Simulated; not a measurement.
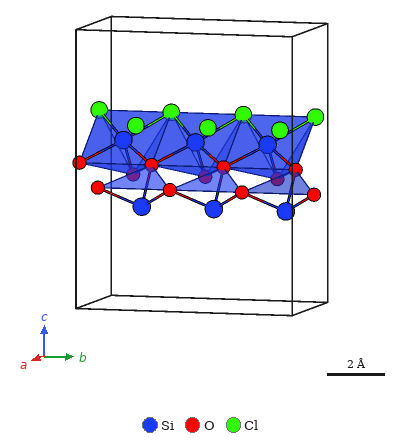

*The starting structure (polyhedral view of the 1 × 3 repeat of the cell, with the vacuum cut short, seen slightly off an axis; polyhedra are completed across the faces of the cell). An atom can appear more than once, as a periodic image.*

## Run report: Si₂ClO₂, geometry relaxation (part 1 of 2)

The run: geometry relaxation of Si₂ClO₂ (slab, 5 atoms in the cell). Method and program: DFT PBE+D3(BJ), scalar-relativistic, plane waves, PAW, PAW set soft_1, spin-polarised.

The input holds or restrains some coordinates. Forces given for the steps count only the free coordinates.

**The program's output**
```
Engine: dft, x86_64-unknown-linux-gnu
Pseudopotentials: kind: paw
Pseudopotential: Si, paw, valence charge 4, recommended cutoff 420 eV (normal), [file]
Pseudopotential: O, paw, valence charge 6, recommended cutoff 420 eV (normal), [file]
Pseudopotential: Cl, paw, valence charge 7, recommended cutoff 420 eV (normal), [file]
Functional definition: PBE
  parameter kappa = 0.804
  parameter beta = 0.06672455060314922
  exchange = pbe_x(kappa = kappa, mu = beta*pi^2/3)
  correlation = pbe_c(beta = beta)
Crystal: 5 atoms, lattice volume = 208.856 Å³
Basis set: ecut = 420 eV, 4149 PW (Γ), exchange–correlation on 60×36×240 points (8 copies of the dense FFT grid, shifted against one another)
Bands: 19, of which v1, the nominal top of the filled ones, is band 14 counted from 1 (13 counted from 0)
Symmetry: 2 space group operations
k-points: 24 of 60 (time reversal used)
Non-local potential: Si, projectors of the file, l = 0: 2, l = 1: 2, l = 2: 1
Non-local potential: O, projectors of the file, l = 0: 2, l = 1: 2, l = 2: 1
Non-local potential: Cl, projectors of the file, l = 0: 2, l = 1: 2, l = 2: 1
PAW form: soft (Blöchl's): semilocal exchange-correlation on the pseudo side does not see the compensation charge
PAW one-centre angular grid: Si, 110 points (default); XC on 64 Gauss nodes
PAW one-centre angular grid: O, 110 points (default); XC on 64 Gauss nodes
PAW one-centre angular grid: Cl, 110 points (default); XC on 64 Gauss nodes
Initial density: superposition of atomic densities (neutral atoms: chi_scale 0, normalization atom)
Starting moments: Σ|m| = 1 μB on 1 of 5 sites
Initial wavefunctions: pseudopotential atomic-orbital guess
Functional: x = pbe(κ = 0.804, μ = 0.2195149727645171), c = pbe(β = 0.06672455060314922)
SCF iter   1: F=—  HF=-3488.673174 eV  |F-HF|=—  |Δ(HF+E_count)|=         —  Δρ=3.67e-2 (↑3.59e-2 ↓3.67e-2)  dr2=9.48e0  dr2_m=2.22e-1  M=0.096 μB ∫|m|=0.164 μB  β_m=0.30  ethr=3.10e-3  p=-0.000 e·Å  D=-3.91e-7 V/Å  ΔV_dip=0.00 eV  dr2_dipole=6.55e-2  V_vac-E_F(+/−)=5.17/5.17 eV  ⟨swp⟩=11.5  Hψ=7798  notcnv=0
efield: sawtooth ramp at fractional position 0.7919 (placed from the atoms, in the widest stretch of the axis that holds none; the zero of the levels goes with the place), width 0.0400; the density the first Hamiltonian is built on has a dipole p = -0.000 e·Å; the dipole correction subtracts the counter field D = -3.91e-7 V/Å, which shifts the + side's vacuum level by +0.00 eV against the − side's; the planar-averaged density in the ramp window peaks in size at 1.1e-6 e/Å³
preconditioner: auto → Resta (q_TF=auto, 1.940 Å⁻¹)  ε∞=2.0  [insulator: Δε(μ)=0.080 eV  Ē_g=12.316 eV  σ=0.050 eV  W_gap=0.51  n_scr=24 (ndim 8)  ℏωp=12.3 eV  f_vac=0.619  D(μ)=1.94/eV (n_scr^D=6)  ε∞_Penn≈2.0  vacuum switching on, ρ_ref=1.1e-2 e/Å³]
spin=Collinear: Resta preconditioning applied to the charge; magnetization (m = ρ↑ − ρ↓) channel mixes plain (no charge-response kernel on spin).
SCF iter   2: F=—  HF=-3486.439974 eV  |F-HF|=—  |Δ(HF+E_count)|=    2.23e0  Δρ=1.48e-2 (↑1.28e-2 ↓1.48e-2)  dr2=9.47e-1  dr2_m=1.15e-1  M=0.126 μB ∫|m|=0.160 μB  β_m=0.30  ethr=3.10e-3  p=0.058 e·Å  D=5.05e-2 V/Å  ΔV_dip=-0.89 eV  dr2_dipole=2.37e-3  V_vac-E_F(+/−)=4.43/5.32 eV  ⟨swp⟩=4.1  Hψ=2824  notcnv=0  defer=56  κ⁻¹=1.0e0(r=1)
SCF iter   3: F=—  HF=-3486.315139 eV  |F-HF|=—  |Δ(HF+E_count)|=   1.25e-1  Δρ=9.60e-3 (↑8.48e-3 ↓9.60e-3)  dr2=2.19e-1  dr2_m=6.16e-2  M=0.114 μB ∫|m|=0.142 μB  β_m=0.30  ethr=3.10e-3  p=0.044 e·Å  D=3.79e-2 V/Å  ΔV_dip=-0.67 eV  dr2_dipole=6.04e-6  V_vac-E_F(+/−)=4.31/4.97 eV  ⟨swp⟩=3.1  Hψ=1998  notcnv=0  defer=54  κ⁻¹=2.1e-2(r=2)
SCF iter   4: F=—  HF=-3486.319887 eV  |F-HF|=—  |Δ(HF+E_count)|=   4.75e-3  Δρ=5.37e-3 (↑5.16e-3 ↓5.37e-3)  dr2=4.31e-2  dr2_m=3.29e-2  M=0.111 μB ∫|m|=0.133 μB  β_m=0.30  ethr=8.10e-4  p=0.045 e·Å  D=3.91e-2 V/Å  ΔV_dip=-0.69 eV  dr2_dipole=1.66e-6  V_vac-E_F(+/−)=4.24/4.93 eV  ⟨swp⟩=2.4  Hψ=1195  notcnv=0  defer=54  κ⁻¹=4.9e-3(r=3)
SCF iter   5: F=—  HF=-3486.334758 eV  |F-HF|=—  |Δ(HF+E_count)|=   1.49e-2  Δρ=3.26e-3 (↑3.26e-3 ↓2.96e-3)  dr2=3.16e-3  dr2_m=1.76e-2  M=0.109 μB ∫|m|=0.126 μB  β_m=0.30  ethr=1.60e-4  p=0.045 e·Å  D=3.89e-2 V/Å  ΔV_dip=-0.69 eV  dr2_dipole=1.22e-5  V_vac-E_F(+/−)=4.17/4.85 eV  ⟨swp⟩=3.1  Hψ=1686  notcnv=0  defer=55  κ⁻¹=1.8e-4(r=4)
SCF iter   6: F=—  HF=-3486.341965 eV  |F-HF|=—  |Δ(HF+E_count)|=   7.21e-3  Δρ=2.25e-3 (↑2.20e-3 ↓2.25e-3)  dr2=2.38e-4  dr2_m=9.40e-3  M=0.109 μB ∫|m|=0.122 μB  β_m=0.52  ethr=1.17e-5  p=0.043 e·Å  D=3.73e-2 V/Å  ΔV_dip=-0.66 eV  dr2_dipole=2.63e-6  V_vac-E_F(+/−)=4.14/4.80 eV  ⟨swp⟩=2.2  Hψ=1560  notcnv=0  defer=54
Mixer restart at iter 6: flushing history
spin-set hold released at iteration 6 (site moments contracting): the magnetisation degrees of freedom join the quasi-Newton model from the next iteration; the mixer history was flushed
SCF iter   7: F=—  HF=-3486.347836 eV  |F-HF|=—  |Δ(HF+E_count)|=   5.87e-3  Δρ=1.22e-3 (↑1.20e-3 ↓1.22e-3)  dr2=1.13e-4  dr2_m=2.77e-3  M=0.108 μB ∫|m|=0.118 μB  β_m=1.20  ethr=8.80e-7  p=0.043 e·Å  D=3.70e-2 V/Å  ΔV_dip=-0.65 eV  dr2_dipole=2.53e-7  V_vac-E_F(+/−)=4.14/4.79 eV  ⟨swp⟩=3.5  Hψ=1954  notcnv=0  defer=54  κ⁻¹=1.0e0(r=1)
density mixer auto → broyden: no gap read (density of states about μ 0.60 of a free-electron gas's, 24 screened modes)
SCF iter   8: F=—  HF=-3486.350381 eV  |F-HF|=—  |Δ(HF+E_count)|=   2.55e-3  Δρ=8.91e-5 (↑8.91e-5 ↓8.69e-5)  dr2=2.44e-5  dr2_m=7.04e-6  M=0.114 μB ∫|m|=0.119 μB  β_m=1.20  ethr=4.19e-7  p=0.042 e·Å  D=3.68e-2 V/Å  ΔV_dip=-0.65 eV  dr2_dipole=4.46e-9  V_vac-E_F(+/−)=4.14/4.79 eV  ⟨swp⟩=3.5  Hψ=2235  notcnv=0  defer=54  κ⁻¹=4.2e-3(r=2)
SCF iter   9: F=—  HF=-3486.350401 eV  |F-HF|=—  |Δ(HF+E_count)|=   1.96e-5  Δρ=6.00e-5 (↑6.00e-5 ↓5.90e-5)  dr2=1.25e-5  dr2_m=3.02e-6  M=0.119 μB ∫|m|=0.125 μB  β_m=1.20  ethr=5.79e-8  p=0.043 e·Å  D=3.68e-2 V/Å  ΔV_dip=-0.65 eV  dr2_dipole=2.11e-8  V_vac-E_F(+/−)=4.15/4.80 eV  ⟨swp⟩=16.1  Hψ=6691  notcnv=0  κ⁻¹=6.3e-4(r=3)
SCF iter  10: F=—  HF=-3486.350417 eV  |F-HF|=—  |Δ(HF+E_count)|=   1.57e-5  Δρ=2.28e-5 (↑2.28e-5 ↓2.11e-5)  dr2=1.95e-6  dr2_m=3.96e-7  M=0.128 μB ∫|m|=0.134 μB  β_m=1.20  ethr=4.65e-8  p=0.042 e·Å  D=3.68e-2 V/Å  ΔV_dip=-0.65 eV  dr2_dipole=1.39e-8  V_vac-E_F(+/−)=4.15/4.80 eV  ⟨swp⟩=9.4  Hψ=5128  notcnv=0  κ⁻¹=1.7e-4(r=4)
SCF iter  11: F=—  HF=-3486.350419 eV  |F-HF|=—  |Δ(HF+E_count)|=   2.04e-6  Δρ=1.03e-5 (↑1.03e-5 ↓9.47e-6)  dr2=3.51e-7  dr2_m=5.50e-8  M=0.132 μB ∫|m|=0.139 μB  β_m=1.20  ethr=7.22e-9  p=0.042 e·Å  D=3.67e-2 V/Å  ΔV_dip=-0.65 eV  dr2_dipole=6.33e-10  V_vac-E_F(+/−)=4.16/4.80 eV  ⟨swp⟩=7.8  Hψ=4369  notcnv=0  κ⁻¹=6.5e-5(r=5)
SCF iter  12: F=—  HF=-3486.350418 eV  |F-HF|=—  |Δ(HF+E_count)|=   1.12e-6  Δρ=5.04e-6 (↑5.04e-6 ↓4.71e-6)  dr2=9.41e-8  dr2_m=8.07e-9  M=0.133 μB ∫|m|=0.140 μB  β_m=1.20  ethr=1.30e-9  p=0.042 e·Å  D=3.67e-2 V/Å  ΔV_dip=-0.65 eV  dr2_dipole=4.08e-10  V_vac-E_F(+/−)=4.16/4.80 eV  ⟨swp⟩=5.2  Hψ=3240  notcnv=0  κ⁻¹=1.1e-5(r=6)
SCF iter  13: F=-3486.350417 eV  HF=-3486.350417 eV  |F-HF|=4.45e-8  |Δ(HF+E_count)|=   4.14e-7  Δρ=1.83e-6 (↑1.83e-6 ↓1.83e-6)  dr2=1.45e-8  dr2_m=8.82e-10  M=0.133 μB ∫|m|=0.140 μB  ethr=3.49e-10  p=0.042 e·Å  D=3.67e-2 V/Å  ΔV_dip=-0.65 eV  dr2_dipole=2.30e-11  V_vac-E_F(+/−)=4.16/4.80 eV  ⟨swp⟩=3.9  Hψ=2827  notcnv=0
SCF 1 converged in 13 iterations: F = -3486.350417 eV  dr2 = 1.45e-8
  greatest PAW one-centre occupation: 0.918 electrons in one spin orbital (limit 2), on the Cl atom at site 4 (counted from 0), in its partial waves of l = 0
relax step   1: F+E_penalty+E_count = -3486.35041714 eV  Δ(F+E_penalty+E_count) = +0.000e0 eV  max|allowed force component| = 3.121e0 eV/Å  Δτ_max = 0.0000 Å  (13 SCF iters, dr2 threshold 1.56e-5 eV, accepted)
Initial density: handed on by an earlier stage of this run
Starting moments: Σ|m| = 1 μB on 1 of 5 sites; this step starts from the density that it was given
Initial wavefunctions: those handed on with the density
iter 1 solved again at ethr=3.71e-4 eV; its pass at ethr=3.10e-3 eV (dr2=1.00e-1 eV) is discarded
SCF iter   1: F=—  HF=-3486.777544 eV  |F-HF|=—  |Δ(HF+E_count)|=         —  Δρ=4.60e-3 (↑3.14e-3 ↓4.60e-3)  dr2=8.99e-2  dr2_m=1.48e-2  M=0.113 μB ∫|m|=0.165 μB  β_m=1.20  ethr=3.71e-4  p=0.042 e·Å  D=3.67e-2 V/Å  ΔV_dip=-0.65 eV  dr2_dipole=1.07e-2  V_vac-E_F(+/−)=4.22/4.87 eV  ⟨swp⟩=1.7  Hψ=5617  notcnv=0  defer=50
efield: sawtooth ramp at fractional position 0.7919 (handed on by an earlier solve), width 0.0400; the density the first Hamiltonian is built on has a dipole p = 0.042 e·Å; the dipole correction subtracts the counter field D = 3.67e-2 V/Å, which shifts the + side's vacuum level by -0.65 eV against the − side's; the planar-averaged density in the ramp window peaks in size at 7.9e-7 e/Å³
preconditioner: auto → LDOS  [metal: Δε(μ)=0.044 eV  Ē_g=11.175 eV  σ=0.050 eV  W_gap=0.45  n_scr=24 (ndim 8)  ℏωp=12.3 eV  f_vac=0.625  D(μ)=1.49/eV (n_scr^D=6)]
spin=Collinear: LDOS preconditioning applied to the charge; magnetization (m = ρ↑ − ρ↓) channel mixes plain (no charge-response kernel on spin).
SCF iter   2: F=—  HF=-3486.786274 eV  |F-HF|=—  |Δ(HF+E_count)|=   8.73e-3  Δρ=1.86e-3 (↑1.85e-3 ↓1.86e-3)  dr2=3.62e-2  dr2_m=1.25e-4  M=0.101 μB ∫|m|=0.111 μB  β_m=1.20  ethr=3.33e-4  p=0.035 e·Å  D=3.00e-2 V/Å  ΔV_dip=-0.53 eV  dr2_dipole=4.50e-3  V_vac-E_F(+/−)=4.27/4.80 eV  ⟨swp⟩=2.8  Hψ=1466  notcnv=0  defer=50  κ⁻¹=1.0e0(r=1)
preconditioner: auto → Resta (q_TF=auto, 1.940 Å⁻¹)  ε∞=2.2  [insulator: Δε(μ)=0.068 eV  Ē_g=11.178 eV  σ=0.050 eV  W_gap=0.66  n_scr=24 (ndim 8)  ℏωp=12.3 eV  f_vac=0.625  D(μ)=1.15/eV (n_scr^D=4)  ε∞_Penn≈2.2  vacuum switching on, ρ_ref=9.1e-3 e/Å³]
spin=Collinear: Resta preconditioning applied to the charge; magnetization (m = ρ↑ − ρ↓) channel mixes plain (no charge-response kernel on spin).
density mixer auto → broyden: gapped, with many states about μ (density of states about μ 0.58 of a free-electron gas's, 24 screened modes)
SCF iter   3: F=—  HF=-3486.779200 eV  |F-HF|=—  |Δ(HF+E_count)|=   7.07e-3  Δρ=8.76e-4 (↑7.98e-4 ↓8.76e-4)  dr2=3.71e-3  dr2_m=6.38e-5  M=0.099 μB ∫|m|=0.104 μB  β_m=1.20  ethr=1.34e-4  p=0.020 e·Å  D=1.77e-2 V/Å  ΔV_dip=-0.31 eV  dr2_dipole=7.77e-8  V_vac-E_F(+/−)=4.34/4.65 eV  ⟨swp⟩=2.8  Hψ=1405  notcnv=0  defer=53  κ⁻¹=2.8e-1(r=2)
SCF iter   4: F=—  HF=-3486.778825 eV  |F-HF|=—  |Δ(HF+E_count)|=   3.75e-4  Δρ=4.99e-4 (↑4.99e-4 ↓4.84e-4)  dr2=1.23e-3  dr2_m=4.12e-6  M=0.099 μB ∫|m|=0.105 μB  β_m=1.20  ethr=1.37e-5  p=0.021 e·Å  D=1.79e-2 V/Å  ΔV_dip=-0.32 eV  dr2_dipole=1.41e-6  V_vac-E_F(+/−)=4.35/4.66 eV  ⟨swp⟩=1.9  Hψ=1440  notcnv=0  defer=56  κ⁻¹=1.4e-2(r=3)
SCF iter   5: F=—  HF=-3486.778666 eV  |F-HF|=—  |Δ(HF+E_count)|=   1.60e-4  Δρ=1.74e-4 (↑1.64e-4 ↓1.74e-4)  dr2=1.19e-4  dr2_m=2.90e-6  M=0.100 μB ∫|m|=0.106 μB  β_m=1.20  ethr=4.55e-6  p=0.021 e·Å  D=1.85e-2 V/Å  ΔV_dip=-0.33 eV  dr2_dipole=2.00e-7  V_vac-E_F(+/−)=4.35/4.67 eV  ⟨swp⟩=2.5  Hψ=1394  notcnv=0  defer=56  κ⁻¹=2.1e-3(r=4)
iter 6 did not close the SCF: its close was put off for a magnetic moment that had not settled (scf_convergence_deferred on its scf_iter line)
SCF iter   6: F=-3486.778693 eV  HF=-3486.778686 eV  |F-HF|=6.99e-6  |Δ(HF+E_count)|=   2.07e-5  Δρ=6.61e-5 (↑6.61e-5 ↓6.50e-5)  dr2=2.01e-5  dr2_m=1.24e-7  M=0.100 μB ∫|m|=0.106 μB  β_m=1.20  ethr=3.70e-7  p=0.021 e·Å  D=1.85e-2 V/Å  ΔV_dip=-0.33 eV  dr2_dipole=7.08e-10  V_vac-E_F(+/−)=4.34/4.67 eV  ⟨swp⟩=11.9  Hψ=5480  notcnv=0  κ⁻¹=4.2e-4(r=5)
SCF iter   7: F=-3486.778696 eV  HF=-3486.778694 eV  |F-HF|=1.70e-6  |Δ(HF+E_count)|=   7.56e-6  Δρ=2.86e-5 (↑2.67e-5 ↓2.86e-5)  dr2=3.40e-6  dr2_m=2.60e-8  M=0.100 μB ∫|m|=0.106 μB  ethr=7.43e-8  p=0.021 e·Å  D=1.85e-2 V/Å  ΔV_dip=-0.33 eV  dr2_dipole=2.03e-8  V_vac-E_F(+/−)=4.34/4.67 eV  ⟨swp⟩=6.2  Hψ=3593  notcnv=0
SCF 2 converged in 7 iterations: F = -3486.778696 eV  dr2 = 3.40e-6
  greatest PAW one-centre occupation: 0.917 electrons in one spin orbital (limit 2), on the Cl atom at site 4 (counted from 0), in its partial waves of l = 0
relax step   2: F+E_penalty+E_count = -3486.77869557 eV  Δ(F+E_penalty+E_count) = -4.283e-1 eV  max|allowed force component| = 1.272e0 eV/Å  Δτ_max = 0.1985 Å  (7 SCF iters, dr2 threshold 1.00e-4 eV, accepted)
SCF iter   1: F=—  HF=-3486.890390 eV  |F-HF|=—  |Δ(HF+E_count)|=         —  Δρ=3.51e-3 (↑2.51e-3 ↓3.51e-3)  dr2=7.18e-2  dr2_m=8.51e-3  M=0.100 μB ∫|m|=0.137 μB  β_m=1.20  ethr=1.87e-3  p=0.021 e·Å  D=1.85e-2 V/Å  ΔV_dip=-0.33 eV  dr2_dipole=9.72e-3  V_vac-E_F(+/−)=4.44/4.77 eV  ⟨swp⟩=4.6  Hψ=3257  notcnv=0  defer=54
efield: sawtooth ramp at fractional position 0.7919 (handed on by an earlier solve), width 0.0400; the density the first Hamiltonian is built on has a dipole p = 0.021 e·Å; the dipole correction subtracts the counter field D = 1.85e-2 V/Å, which shifts the + side's vacuum level by -0.33 eV against the − side's; the planar-averaged density in the ramp window peaks in size at 1.6e-6 e/Å³
preconditioner: auto → Resta (q_TF=auto, 1.940 Å⁻¹)  ε∞=2.3  [insulator: Δε(μ)=0.078 eV  Ē_g=11.019 eV  σ=0.050 eV  W_gap=0.72  n_scr=24 (ndim 8)  ℏωp=12.3 eV  f_vac=0.619  D(μ)=0.94/eV (n_scr^D=4)  ε∞_Penn≈2.3  vacuum switching on, ρ_ref=8.8e-3 e/Å³]
spin=Collinear: Resta preconditioning applied to the charge; magnetization (m = ρ↑ − ρ↓) channel mixes plain (no charge-response kernel on spin).
SCF iter   2: F=—  HF=-3486.887594 eV  |F-HF|=—  |Δ(HF+E_count)|=   2.80e-3  Δρ=1.22e-3 (↑1.22e-3 ↓1.22e-3)  dr2=7.80e-3  dr2_m=5.20e-5  M=0.099 μB ∫|m|=0.106 μB  β_m=1.20  ethr=2.66e-4  p=0.001 e·Å  D=4.69e-4 V/Å  ΔV_dip=-0.01 eV  dr2_dipole=8.73e-6  V_vac-E_F(+/−)=4.58/4.59 eV  ⟨swp⟩=3.2  Hψ=2017  notcnv=0  defer=59  κ⁻¹=1.0e0(r=1)
density mixer auto → broyden: gapped, with many states about μ (density of states about μ 0.59 of a free-electron gas's, 24 screened modes)
SCF iter   3: F=—  HF=-3486.886212 eV  |F-HF|=—  |Δ(HF+E_count)|=   1.38e-3  Δρ=7.75e-4 (↑7.63e-4 ↓7.75e-4)  dr2=2.58e-3  dr2_m=3.99e-6  M=0.099 μB ∫|m|=0.105 μB  β_m=1.20  ethr=2.89e-5  p=-0.000 e·Å  D=-5.06e-5 V/Å  ΔV_dip=0.00 eV  dr2_dipole=5.43e-8  V_vac-E_F(+/−)=4.60/4.60 eV  ⟨swp⟩=1.8  Hψ=1128  notcnv=0  defer=59  κ⁻¹=2.0e-2(r=2)
SCF iter   4: F=—  HF=-3486.885827 eV  |F-HF|=—  |Δ(HF+E_count)|=   3.84e-4  Δρ=2.63e-4 (↑2.63e-4 ↓2.53e-4)  dr2=3.40e-4  dr2_m=3.73e-6  M=0.099 μB ∫|m|=0.105 μB  β_m=1.20  ethr=9.57e-6  p=0.000 e·Å  D=1.47e-4 V/Å  ΔV_dip=-0.00 eV  dr2_dipole=8.43e-7  V_vac-E_F(+/−)=4.60/4.61 eV  ⟨swp⟩=2.0  Hψ=1355  notcnv=0  defer=59  κ⁻¹=2.3e-3(r=3)
SCF iter   5: F=—  HF=-3486.885806 eV  |F-HF|=—  |Δ(HF+E_count)|=   2.20e-5  Δρ=1.19e-4 (↑1.13e-4 ↓1.19e-4)  dr2=5.75e-5  dr2_m=9.72e-7  M=0.099 μB ∫|m|=0.105 μB  β_m=1.20  ethr=3.70e-7  p=0.001 e·Å  D=5.06e-4 V/Å  ΔV_dip=-0.01 eV  dr2_dipole=5.59e-8  V_vac-E_F(+/−)=4.59/4.60 eV  ⟨swp⟩=13.9  Hψ=5980  notcnv=0  κ⁻¹=1.3e-3(r=4)
SCF iter   6: F=-3486.885816 eV  HF=-3486.885815 eV  |F-HF|=8.32e-7  |Δ(HF+E_count)|=   9.90e-6  Δρ=4.16e-5 (↑4.15e-5 ↓4.16e-5)  dr2=8.09e-6  dr2_m=1.44e-8  M=0.099 μB ∫|m|=0.105 μB  ethr=2.13e-7  p=0.001 e·Å  D=6.82e-4 V/Å  ΔV_dip=-0.01 eV  dr2_dipole=7.73e-8  V_vac-E_F(+/−)=4.59/4.60 eV  ⟨swp⟩=7.0  Hψ=4041  notcnv=0
SCF 3 converged in 6 iterations: F = -3486.885816 eV  dr2 = 8.09e-6
relax step   3: F+E_penalty+E_count = -3486.88581627 eV  Δ(F+E_penalty+E_count) = -1.071e-1 eV  max|allowed force component| = 2.155e-1 eV/Å  Δτ_max = 0.1488 Å  (6 SCF iters, dr2 threshold 1.00e-4 eV, accepted)
```

Timing: a run of the PBE+D3(BJ) relaxation behind this (5 atoms in its input) took 86 s of wall time on one thread of AMD EPYC 7R43 (Zen 3), with a peak memory of 0.51 GiB. Launch command: `dft run input.yaml --threads 1 --pin off --max-ram 3072MiB --backend cpu --events-out ev --progress --plain --runs-dir out`. The host was shared with other jobs. The program was a development build.
